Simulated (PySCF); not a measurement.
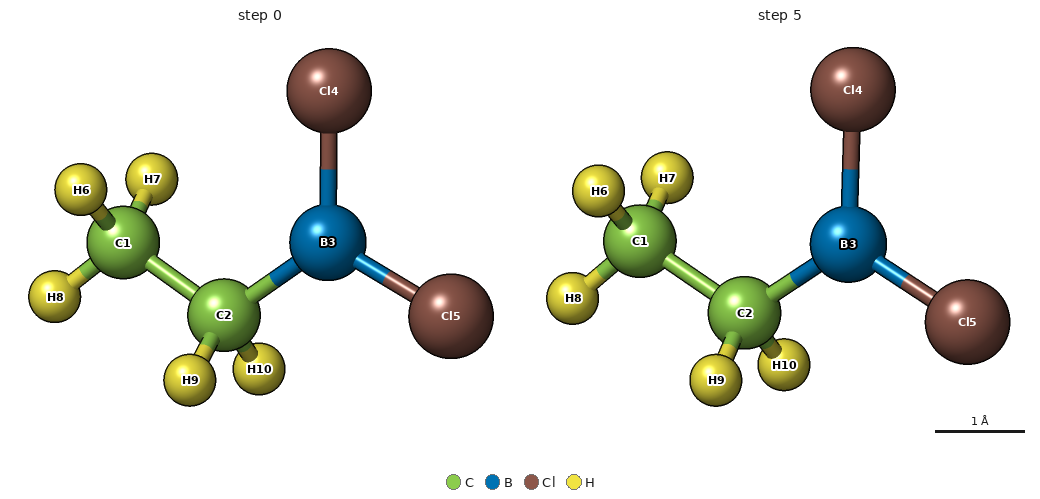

The structure of C2H5BCl2 before (left) and after (right) a relaxation, at one scale.

The picture is a ball-and-stick view, seen at a tilt.

The start comes from GFN2-xTB. Its atoms were then displaced at random by about 0.01 Å.

Level of theory: PySCF, PBE0-D3(BJ)/def2-TZVP geometry optimisation, gas phase. 

Summarise the run.

Cl5 moves most after the best rigid fit: 0.11 Å. Largest moves by element: Cl 0.11 Å, H 0.07 Å, C 0.04 Å, B 0.02 Å. Among the contacts that change: B3–Cl4 1.721 → 1.749 Å, C1–H6 1.116 → 1.092 Å, C1–C2 1.498 → 1.521 Å, C2–B3 1.578 → 1.556 Å. Bond angles that change, for instance: B3–C2–H10 109.3° → 105.9°, C1–C2–B3 115.2° → 117.6°. After 5 geometry steps the energy has fallen by 6.57 kJ/mol.

Run time: the PBE0-D3(BJ)/def2-TZVP geometry optimisation behind this (10 atoms in its input) took 3.2 min on 2 threads of AMD EPYC, with a peak memory of 0.92 GiB. The host was shared with other jobs.
